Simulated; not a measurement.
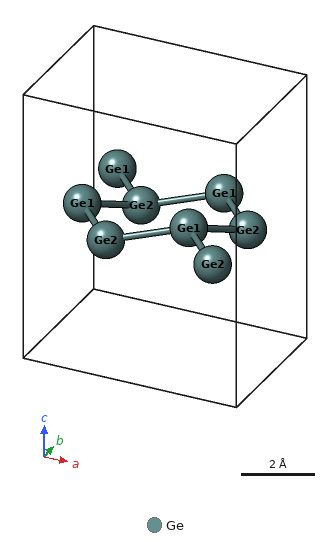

*The starting structure (ball-and-stick view of the 2 × 2 repeat of the cell, with the vacuum cut short, seen slightly off an axis; atoms are numbered from 1 in the order of the input).*

# Geometry relaxation, with input and output: Ge

Ge (slab, 2 atoms in the cell), computed with DFT, PBE, dispersion d3bj, plane waves, PAW, no spin polarisation.

Figures and captions count atoms from 1; the log counts them from 0 in places.

What the program printed:
```
Engine: dft, x86_64-unknown-linux-gnu
Pseudopotentials: kind: paw
Pseudopotential: Ge, paw, valence charge 14, recommended cutoff 420 eV (normal), Ge.paw
Functional definition: PBE
  parameter kappa = 0.804
  parameter beta = 0.06672455060314922
  exchange = pbe_x(kappa = kappa, mu = beta*pi^2/3)
  correlation = pbe_c(beta = beta)
Crystal: 2 atoms, lattice volume = 402.257 Å³
Basis set: ecut = 420 eV, 7857 PW (Γ), exchange–correlation on 60×60×384 points (8 copies of the dense FFT grid, shifted against one another)
Bands: 18, of which v1, the nominal top of the filled ones, is band 14 counted from 1 (13 counted from 0)
Symmetry: 12 space group operations
Space group: P-3m1 (ITA 164), of the structure as read, at distance tolerance 7.4e-5 Å
k-points: 19 of 144
Non-local potential: Ge, projectors of the file, l = 0: 2, l = 1: 2, l = 2: 3, l = 3: 1
PAW form: soft (Blöchl's): semilocal exchange-correlation on the pseudo side does not see the compensation charge
PAW one-centre angular grid: Ge, 590 points (default); XC on 64 Gauss nodes
Initial density: superposition of atomic densities (neutral atoms: chi_scale 0, normalization atom), corrected by the library's trained network
Initial wavefunctions: pseudopotential atomic-orbital guess
Functional: x = pbe(κ = 0.804, μ = 0.2195149727645171), c = pbe(β = 0.06672455060314922)
SCF iter   1: F=—  HF=-8589.259495 eV  |F-HF|=—  |Δ(HF+E_count)|=         —  Δρ=6.53e-4  dr2=2.75e-3  ethr=1.77e-3  ⟨swp⟩=8.4  Hψ=2053  notcnv=0
preconditioner: auto → LDOS  [insulator: Δε(μ)=0.373 eV  Ē_g=8.617 eV  σ=0.100 eV  W_gap=0.75  n_scr=14 (ndim 8)  ℏωp=5.2 eV  f_vac=0.827  D(μ)=0.25/eV (n_scr^D=2)  ε∞_Penn≈1.4  β→1.0]
SCF iter   2: F=—  HF=-8589.258493 eV  |F-HF|=—  |Δ(HF+E_count)|=   1.00e-3  Δρ=3.72e-4  dr2=3.11e-4  ethr=9.81e-6  ⟨swp⟩=3.0  Hψ=905  notcnv=0
SCF iter   3: F=—  HF=-8589.258324 eV  |F-HF|=—  |Δ(HF+E_count)|=   1.69e-4  Δρ=1.06e-4  dr2=3.25e-5  ethr=1.11e-6  ⟨swp⟩=2.5  Hψ=622  notcnv=0
SCF iter   4: F=—  HF=-8589.258294 eV  |F-HF|=—  |Δ(HF+E_count)|=   2.99e-5  Δρ=1.95e-5  dr2=1.08e-6  ethr=1.16e-7  ⟨swp⟩=3.3  Hψ=801  notcnv=0
SCF iter   5: F=—  HF=-8589.258285 eV  |F-HF|=—  |Δ(HF+E_count)|=   9.10e-6  Δρ=4.40e-6  dr2=5.78e-8  ethr=3.87e-9  ⟨swp⟩=3.1  Hψ=690  notcnv=0
SCF iter   6: F=-8589.258285 eV  HF=-8589.258285 eV  |F-HF|=2.39e-9  |Δ(HF+E_count)|=   6.41e-8  Δρ=1.40e-6  dr2=4.84e-9  ethr=2.07e-10  ⟨swp⟩=11.1  Hψ=1783  notcnv=0
SCF 1 converged in 6 iterations: F = -8589.258285 eV  dr2 = 4.84e-9
  greatest PAW one-centre occupation: 0.998 electrons in one spin orbital (limit 2), on the Ge atom at site 1 (counted from 0), in its partial waves of l = 2
relax step   1: F+E_penalty+E_count = -8589.25828527 eV  Δ(F+E_penalty+E_count) = +0.000e0 eV  max|allowed force component| = 4.754e-1 eV/Å  Δτ_max = 0.0000 Å  P = -0.259 N/m  Ω = 402.257 Å³  fix = [c, alpha, beta]  reactions: c -0.000 N/m  (6 SCF iters, dr2 threshold 1.00e-7 eV, accepted)
Crystal: 2 atoms, lattice volume = 394.950 Å³
Basis set: ecut = 420 eV, 7761 PW (Γ), exchange–correlation on 60×60×384 points (8 copies of the dense FFT grid, shifted against one another)
Initial density: handed on by an earlier stage of this run
Initial wavefunctions: those handed on with the density
iter 1 solved again at ethr=3.32e-5 eV; its pass at ethr=3.10e-3 eV (dr2=9.29e-3 eV) is discarded
SCF iter   1: F=—  HF=-8589.318225 eV  |F-HF|=—  |Δ(HF+E_count)|=         —  Δρ=1.64e-3  dr2=9.54e-3  ethr=3.32e-5  ⟨swp⟩=2.1  Hψ=2345  notcnv=0
preconditioner: auto → LDOS  [metal: Δε(μ)=0.000 eV  Ē_g=8.574 eV  σ=0.100 eV  W_gap=0.00  n_scr=14 (ndim 8)  ℏωp=5.3 eV  f_vac=0.819  D(μ)=0.31/eV (n_scr^D=2)  β→1.0]
SCF iter   2: F=—  HF=-8589.314939 eV  |F-HF|=—  |Δ(HF+E_count)|=   3.29e-3  Δρ=3.71e-4  dr2=9.02e-4  ethr=3.32e-5  ⟨swp⟩=2.4  Hψ=501  notcnv=0
SCF iter   3: F=—  HF=-8589.314720 eV  |F-HF|=—  |Δ(HF+E_count)|=   2.19e-4  Δρ=1.11e-4  dr2=5.25e-5  ethr=3.22e-6  ⟨swp⟩=2.9  Hψ=714  notcnv=0
SCF iter   4: F=—  HF=-8589.314721 eV  |F-HF|=—  |Δ(HF+E_count)|=   6.64e-7  Δρ=3.01e-5  dr2=2.41e-6  ethr=1.88e-7  ⟨swp⟩=2.8  Hψ=652  notcnv=0
iter 5 did not close the SCF: its close was put off until two iterations running show no level that it waits for move by more than its bar (scf_convergence_deferred on its scf_iter line)
SCF iter   5: F=-8589.314722 eV  HF=-8589.314721 eV  |F-HF|=7.73e-7  |Δ(HF+E_count)|=   1.28e-7  Δρ=6.91e-6  dr2=1.68e-7  ethr=7.14e-10  ⟨swp⟩=12.6  Hψ=2226  notcnv=0
SCF iter   6: F=-8589.314722 eV  HF=-8589.314721 eV  |F-HF|=1.21e-7  |Δ(HF+E_count)|=   6.94e-7  Δρ=1.99e-6  dr2=1.35e-8  ethr=6.01e-10  ⟨swp⟩=4.7  Hψ=1527  notcnv=0
SCF 2 converged in 6 iterations: F = -8589.314722 eV  dr2 = 1.35e-8
relax step   2: F+E_penalty+E_count = -8589.31472155 eV  Δ(F+E_penalty+E_count) = -5.644e-2 eV  max|allowed force component| = 1.361e-1 eV/Å  Δτ_max = 0.0813 Å  P = -0.130 N/m  Ω = 394.950 Å³  energy of the carried Pulay correction = +1.371e-4 eV  fix = [c, alpha, beta]  reactions: c -0.000 N/m  (6 SCF iters, dr2 threshold 2.00e-7 eV, accepted)
Crystal: 2 atoms, lattice volume = 391.378 Å³
Basis set: ecut = 420 eV, 7653 PW (Γ), exchange–correlation on 60×60×384 points (8 copies of the dense FFT grid, shifted against one another)
iter 1 solved again at ethr=8.58e-6 eV; its pass at ethr=3.10e-3 eV (dr2=2.40e-3 eV) is discarded
SCF iter   1: F=—  HF=-8589.317786 eV  |F-HF|=—  |Δ(HF+E_count)|=         —  Δρ=7.42e-4  dr2=2.38e-3  ethr=8.58e-6  ⟨swp⟩=3.6  Hψ=2229  notcnv=0
preconditioner: auto → LDOS  [metal: Δε(μ)=0.000 eV  Ē_g=8.483 eV  σ=0.100 eV  W_gap=0.00  n_scr=14 (ndim 8)  ℏωp=5.3 eV  f_vac=0.818  D(μ)=0.31/eV (n_scr^D=2)  β→1.0]
SCF iter   2: F=—  HF=-8589.316950 eV  |F-HF|=—  |Δ(HF+E_count)|=   8.35e-4  Δρ=2.08e-4  dr2=3.09e-4  ethr=8.49e-6  ⟨swp⟩=2.2  Hψ=462  notcnv=0
SCF iter   3: F=—  HF=-8589.316893 eV  |F-HF|=—  |Δ(HF+E_count)|=   5.71e-5  Δρ=5.86e-5  dr2=1.82e-5  ethr=1.10e-6  ⟨swp⟩=2.9  Hψ=709  notcnv=0
SCF iter   4: F=—  HF=-8589.316885 eV  |F-HF|=—  |Δ(HF+E_count)|=   8.46e-6  Δρ=1.64e-5  dr2=7.50e-7  ethr=6.51e-8  ⟨swp⟩=2.9  Hψ=665  notcnv=0
iter 5 did not close the SCF: its close was put off until two iterations running show no level that it waits for move by more than its bar (scf_convergence_deferred on its scf_iter line)
SCF iter   5: F=-8589.316885 eV  HF=-8589.316885 eV  |F-HF|=4.10e-7  |Δ(HF+E_count)|=   6.11e-8  Δρ=4.22e-6  dr2=6.01e-8  ethr=7.14e-10  ⟨swp⟩=11.3  Hψ=2036  notcnv=0
SCF iter   6: F=-8589.316885 eV  HF=-8589.316885 eV  |F-HF|=6.93e-8  |Δ(HF+E_count)|=   3.68e-7  Δρ=1.25e-6  dr2=5.47e-9  ethr=2.15e-10  ⟨swp⟩=4.0  Hψ=1471  notcnv=0
SCF 3 converged in 6 iterations: F = -8589.316885 eV  dr2 = 5.47e-9
relax step   3: F+E_penalty+E_count = -8589.31688526 eV  Δ(F+E_penalty+E_count) = -2.164e-3 eV  max|allowed force component| = 9.779e-2 eV/Å  Δτ_max = 0.0342 Å  P = -0.016 N/m  Ω = 391.378 Å³  energy of the carried Pulay correction = +2.051e-4 eV  fix = [c, alpha, beta]  reactions: c -0.000 N/m  (6 SCF iters, dr2 threshold 2.00e-7 eV, accepted)
Crystal: 2 atoms, lattice volume = 392.333 Å³
Basis set: ecut = 420 eV, 7689 PW (Γ), exchange–correlation on 60×60×384 points (8 copies of the dense FFT grid, shifted against one another)
iter 1 solved again at ethr=1.18e-6 eV; its pass at ethr=3.10e-3 eV (dr2=3.31e-4 eV) is discarded
SCF iter   1: F=—  HF=-8589.318208 eV  |F-HF|=—  |Δ(HF+E_count)|=         —  Δρ=2.90e-4  dr2=3.20e-4  ethr=1.18e-6  ⟨swp⟩=3.6  Hψ=2118  notcnv=0
preconditioner: auto → LDOS  [metal: Δε(μ)=0.000 eV  Ē_g=8.481 eV  σ=0.100 eV  W_gap=0.00  n_scr=14 (ndim 8)  ℏωp=5.3 eV  f_vac=0.820  D(μ)=0.31/eV (n_scr^D=2)  β→1.0]
SCF iter   2: F=—  HF=-8589.318096 eV  |F-HF|=—  |Δ(HF+E_count)|=   1.12e-4  Δρ=6.75e-5  dr2=3.25e-5  ethr=1.14e-6  ⟨swp⟩=2.0  Hψ=422  notcnv=0
SCF iter   3: F=—  HF=-8589.318109 eV  |F-HF|=—  |Δ(HF+E_count)|=   1.34e-5  Δρ=1.90e-5  dr2=2.20e-6  ethr=1.16e-7  ⟨swp⟩=3.2  Hψ=644  notcnv=0
SCF iter   4: F=-8589.318108 eV  HF=-8589.318108 eV  |F-HF|=6.92e-8  |Δ(HF+E_count)|=   8.42e-7  Δρ=5.12e-6  dr2=7.28e-8  ethr=7.14e-10  ⟨swp⟩=12.2  Hψ=2117  notcnv=0
SCF 4 converged in 4 iterations: F = -8589.318108 eV  dr2 = 7.28e-8
relax step   4: F+E_penalty+E_count = -8589.31810838 eV  Δ(F+E_penalty+E_count) = -1.223e-3 eV  max|allowed force component| = 2.280e-3 eV/Å  Δτ_max = 0.0135 Å  P = -0.017 N/m  Ω = 392.333 Å³  energy of the carried Pulay correction = +1.869e-4 eV  fix = [c, alpha, beta]  reactions: c -0.000 N/m  (4 SCF iters, dr2 threshold 2.00e-7 eV, accepted)
Basis set: ecut = 420 eV, 7689 PW (Γ), exchange–correlation on 54×54×384 points (8 copies of the dense FFT grid, shifted against one another)
Initial wavefunctions: pseudopotential atomic-orbital guess (no wavefunctions were taken with the density)
iter 1 solved again at ethr=2.06e-7 eV; its pass at ethr=3.10e-3 eV (dr2=5.77e-5 eV) is discarded
SCF iter   1: F=—  HF=-8589.317982 eV  |F-HF|=—  |Δ(HF+E_count)|=         —  Δρ=6.35e-6  dr2=6.85e-8  ethr=2.06e-7  ⟨swp⟩=5.1  Hψ=3228  notcnv=0
preconditioner: auto → LDOS  [metal: Δε(μ)=0.000 eV  Ē_g=8.490 eV  σ=0.100 eV  W_gap=0.00  n_scr=14 (ndim 8)  ℏωp=5.3 eV  f_vac=0.820  D(μ)=0.31/eV (n_scr^D=2)  β→1.0]
SCF iter   2: F=—  HF=-8589.317931 eV  |F-HF|=—  |Δ(HF+E_count)|=   5.13e-5  Δρ=8.83e-6  dr2=1.55e-7  ethr=2.45e-10  ⟨swp⟩=3.9  Hψ=921  notcnv=0
SCF iter   3: F=—  HF=-8589.317930 eV  |F-HF|=—  |Δ(HF+E_count)|=   2.61e-7  Δρ=1.17e-6  dr2=4.29e-9  ethr=2.45e-10  ⟨swp⟩=2.0  Hψ=609  notcnv=0
SCF iter   4: F=—  HF=-8589.317930 eV  |F-HF|=—  |Δ(HF+E_count)|=   2.09e-8  Δρ=2.45e-7  dr2=2.85e-10  ethr=1.53e-11  ⟨swp⟩=3.0  Hψ=688  notcnv=0
SCF iter   5: F=—  HF=-8589.317930 eV  |F-HF|=—  |Δ(HF+E_count)|=   1.72e-9  Δρ=5.13e-8  dr2=9.89e-12  ethr=1.02e-12  ⟨swp⟩=3.8  Hψ=712  notcnv=0
SCF iter   6: F=-8589.317930 eV  HF=-8589.317930 eV  |F-HF|=1.46e-10  |Δ(HF+E_count)|=  7.13e-10  Δρ=1.26e-8  dr2=6.75e-13  ethr=1.00e-12  ⟨swp⟩=11.9  Hψ=2015  notcnv=0
SCF 5 converged in 6 iterations: F = -8589.317930 eV  dr2 = 6.75e-13
relax step   5: F+E_penalty+E_count = -8589.31793029 eV  Δ(F+E_penalty+E_count) = +1.781e-4 eV  max|allowed force component| = 2.332e-3 eV/Å  Δτ_max = 0.0000 Å  P = -0.018 N/m  Ω = 392.333 Å³  fix = [c, alpha, beta]  reactions: c -0.000 N/m  stress off target by 1.76e-2 N/m on what of the cell is left free  SCF on the basis re-selected at this cell (its energy is not comparable with the rows above)  (6 SCF iters)
```

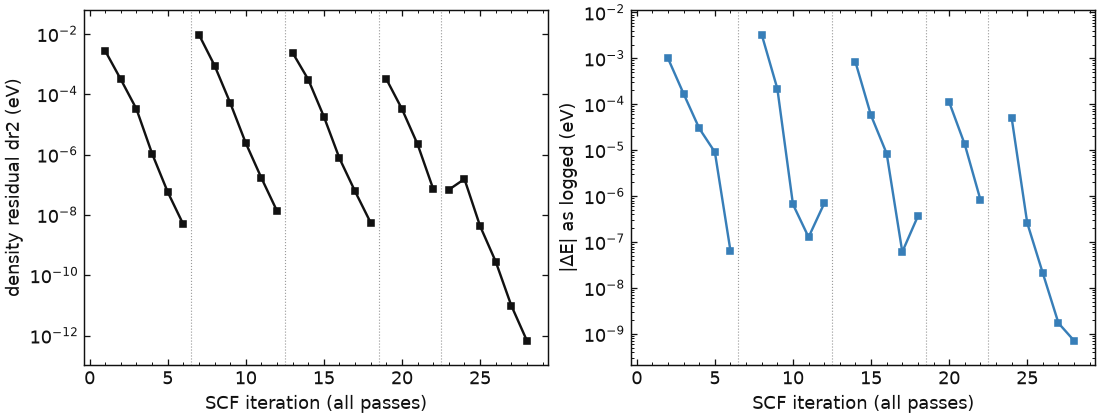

*Convergence of the self-consistent field: density residual dr2 and size of the energy change against the SCF iteration. The dotted lines part the SCF passes of the relaxation: geometry steps, rejected trials and re-solves on a re-selected basis.*

The 5 passes take 4 to 6 iterations each, 28 in all.

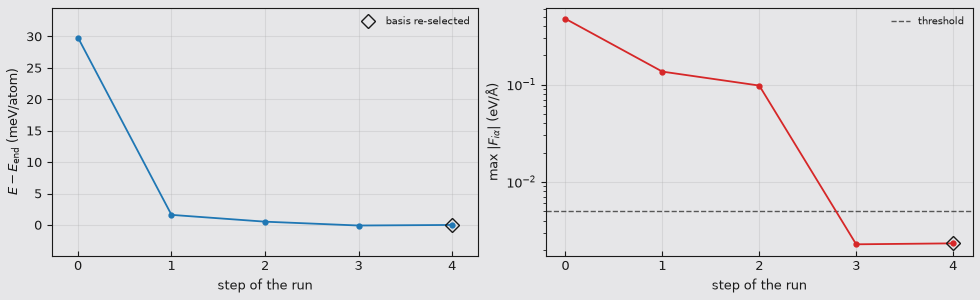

*Progress of the relaxation, step by step (the first geometry is step 0 here and step 1 in the log).*

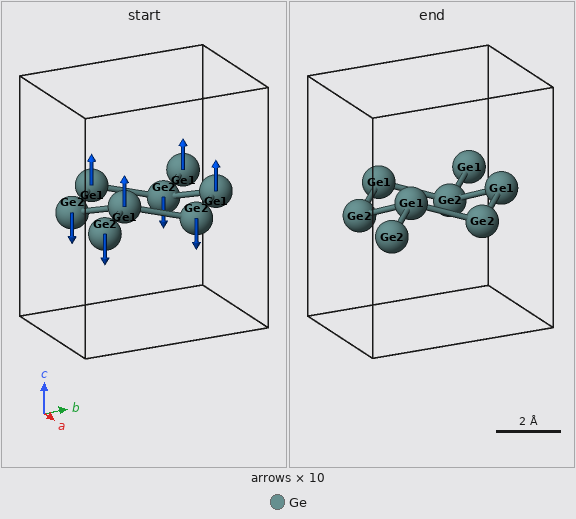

*Before (left) and after (right) the relaxation, at one scale (ball-and-stick view of the 2 × 2 repeat of the cell, with the vacuum cut short, seen slightly off an axis). The blue arrows give the displacements (without the part carried along by the change of the cell), magnified 10 times.*

After 3 geometry steps the energy has fallen by 29.9 meV per atom. The largest force component goes from 0.48 to 0.0023 eV/Å. The largest moves relative to the cell, 0.10 Å, are those of Ge1 and Ge2. In the plane the drawn cell goes a 8.146 → 8.045 Å (−1.2 %), b 8.146 → 8.045 Å (−1.2 %). Distances before and after: Ge1–Ge2 2.400 → 2.421 Å. Among the angles that change: Ge2–Ge1–Ge2 116.1° → 112.4°. A last SCF at the same geometry on a re-selected plane-wave basis shifts the energy by +0.1 meV per atom. (Atoms are counted from 1 in the order of the input.)

```
basis re-selected at this cell: Δ(F+E_penalty+E_count) = +1.781e-4 eV, ΔP = -0.000 N/m vs the last step (what re-selecting the basis moved, of the pressure what is left beyond the Pulay correction that the steps carried, after the strain that the cell walked since its last selection, with what the two solves' SCF thresholds leave and, on support functions, any second-order correction that the steps lacked; it is no measure of the basis error at this ecutwfc). The dense FFT grid was sized anew with the basis: this SCF ran on 27×27×192 points, the steps before it on 30×30×192, so part of this shift can come from that change (see relax.cell in the input reference). This SCF's stress stands 1.76e-2 N/m from its target on what of the cell is left free (relax.cell.stress_2d_tol is 2.00e-2 N/m) and its largest allowed force component is 2.33e-3 eV/Å (relax.f_tol is 5.00e-3 eV/Å): within both
SCF converged after 6 iterations
Free energy (F): -8589.317930 eV
Harris-Foulkes:  -8589.317930 eV  (|F-HF|=1.46e-10)
Internal energy: -8589.316363 eV  (E = F + TS)
E sigma→0 (E₀):  -8589.317147 eV
Entropy (-TS):   -0.001567 eV (-0.784 meV/atom)
Fermi energy:    -4.465023 eV
--- Per-component energies (eV) ---
  E_band       = -651.492265
  E_kinetic    = 220.260550
  E_local      = -36865.813138  (includes V_loc(G=0)·N_el)
  E_nonlocal   = 834.368951
  E_hartree    = 17953.605543
  E_xc         = -149.588409
  E_vxc        = -126.897256  (∫ρ·V_xc dr)
  E_paw        = -4036.836578  (= ΣΔE_a)
  E_vpaw       = -620.623121  (= ΣTr[D̂ρ^β])
  E_aug_tail   = 0.000628  (compensation charges beyond the density's cutoff)
  E_ewald      = 13454.994381
  E_disp       = -0.308290  (pairwise vdW)
  E_smearing   = -0.001567  (= −TS)
  E_closure    = -0.000000  (closes the sum)
  Σ components = -8589.317930   (vs F -8589.317930, Δ=0.00e0)
--- Forces (eV/Å), atoms counted from 1 ---
  atom   1  Ge     0.00000000     0.00000000     0.00233174
  atom   2  Ge    -0.00000000    -0.00000000    -0.00233174
  max |Σ_I F_I| component: 1.39e-17 eV/Å
--- 2D stress c σ (N/m, compression-positive) ---
       -0.017640       0.000000      -0.000000
       -0.000000      -0.017640      -0.000000
       -0.000000      -0.000000      -0.000000
  P = ½ c Tr σ = -0.0176 N/m
--- Band table (eV; the first three rows and the last of 19) ---
  k-point 0: bands = ["-28.9576", "-28.9576", "-28.9068", "-28.9068", "-28.9027", "-28.8335", "-28.7190", "-28.7190", "-28.6842", "-28.6842", "-15.7747", "-7.9957", "-4.9068", "-4.9068", "-3.8746", "-2.1602", "-0.5583", "-0.5583"]
  k-point 1: bands = ["-28.9615", "-28.9605", "-28.9144", "-28.9026", "-28.8924", "-28.8292", "-28.7277", "-28.7276", "-28.6786", "-28.6758", "-15.6981", "-8.0465", "-5.7745", "-5.0674", "-3.0125", "-2.1234", "-0.6552", "-0.2660"]
  k-point 2: bands = ["-28.9692", "-28.9666", "-28.9234", "-28.8933", "-28.8798", "-28.8172", "-28.7439", "-28.7431", "-28.6702", "-28.6611", "-15.4698", "-8.4318", "-6.5517", "-5.4363", "-2.4268", "-2.0549", "-0.3814", "0.0964"]
  k-point 18: bands = ["-29.0028", "-28.9621", "-28.9621", "-28.8637", "-28.8011", "-28.8011", "-28.7988", "-28.7354", "-28.7354", "-28.5926", "-12.7044", "-12.7044", "-8.2109", "-4.4650", "-4.4650", "-0.0531", "1.8643", "1.8643"]
--- Relaxed structure (4 steps of the walk, 4 accepted, 1 SCFs on fresh bases) ---
  F+E_penalty+E_count = -8589.31793029 eV   max|allowed force component| = 2.332e-3 eV/Å   (the final SCF, on the basis selected at the relaxed cell)
  cell:  # Å, volume = 392.3328 Å³
    - [4.022379139232392, 0.0, -1.4601744028824929e-80]
    - [-2.011189569616196, 3.483482518227835, -9.395862687263404e-81]
    - [-1.003818688054332e-79, -1.3254137163408218e-79, 28.0]
  atoms:
    - { symbol: Ge, position: [0.3333333333333333, 0.6666666666666666, 0.5122141776851485] }
    - { symbol: Ge, position: [0.6666666666666666, 0.3333333333333333, 0.4877858223148515] }
```

Trajectory as extended XYZ (Å, eV, eV/Å), 5 frames, from step=1 to step=5:
```
2
Lattice="4.0729 0.0000 0.0000 -2.0365 3.5273 0.0000 0.0000 0.0000 28.0000" Properties=species:S:1:pos:R:3:forces:R:3 step=1 energy=-8589.25828
Ge    0.0000    2.3515   14.2400    0.0000   0.0000   0.4754
Ge    2.0365    1.1758   13.7600    0.0000   0.0000  -0.4754
2
Lattice="4.0358 0.0000 0.0000 -2.0179 3.4951 0.0000 0.0000 0.0000 28.0000" Properties=species:S:1:pos:R:3:forces:R:3 step=2 energy=-8589.31472
Ge    0.0000    2.3301   14.3213    0.0000   0.0000   0.1361
Ge    2.0179    1.1650   13.6787    0.0000   0.0000  -0.1361
2
Lattice="4.0175 0.0000 0.0000 -2.0087 3.4792 0.0000 0.0000 0.0000 28.0000" Properties=species:S:1:pos:R:3:forces:R:3 step=3 energy=-8589.31689
Ge    0.0000    2.3195   14.3555    0.0000   0.0000  -0.0978
Ge    2.0087    1.1597   13.6445    0.0000   0.0000   0.0978
2
Lattice="4.0224 0.0000 0.0000 -2.0112 3.4835 0.0000 0.0000 0.0000 28.0000" Properties=species:S:1:pos:R:3:forces:R:3 step=4 energy=-8589.31811
Ge    0.0000    2.3223   14.3420    0.0000   0.0000   0.0023
Ge    2.0112    1.1612   13.6580    0.0000   0.0000  -0.0023
2
Lattice="4.0224 0.0000 0.0000 -2.0112 3.4835 0.0000 0.0000 0.0000 28.0000" Properties=species:S:1:pos:R:3:forces:R:3 step=5 energy=-8589.31793
Ge    0.0000    2.3223   14.3420    0.0000   0.0000   0.0023
Ge    2.0112    1.1612   13.6580    0.0000   0.0000  -0.0023
```

This output came from the following input.

The input:
```yaml
crystal:
  lattice:
    - [4.0729350596, 0.0, 0.0]
    - [-2.0364675298, 3.5272652296, 0.0]
    - [0.0, 0.0, 28.0]
  atoms:
    - { symbol: Ge, position: [0.3333333333, 0.6666666667, 0.5085714286] }
    - { symbol: Ge, position: [0.6666666667, 0.3333333333, 0.4914285714] }
  periodic: [true, true, false]
basis:
  ecutwfc: 420
kpoints:
  mp_grid: { grid: [12, 12, 1] }
hamiltonian:
  xc: pbe
  dispersion: d3bj
scf:
  occupations: { method: gaussian, width: 0.1 }
output:
  forces: true
  eigenvalues: true
  stress: true
relax:
  adjacent_minimum: "off"
  f_tol: 0.005
  max_steps: 80
  cell: { stress_2d_tol: 0.02 }
```

Command:
```bash
dft run input.yaml --threads 1 --pin off --max-ram 2560MiB --backend cpu --events-out ev --progress --plain --runs-dir out
```

Summary:

- outcome: converged
- electrons treated: 28
- free energy: −8589.3179 eV
- Fermi energy: −4.465 eV
- gap on the k-point mesh: none (metallic)
- final volume: 392.33 Å³
- largest force (length of the vector) at the end: 0.002 eV/Å
- hardware: 1 thread of Intel Xeon @ 2.50GHz (Skylake/Cascade Lake), 189 GiB of memory available, shared host
- wall time: 1.9 min
- peak memory: 0.59 GiB
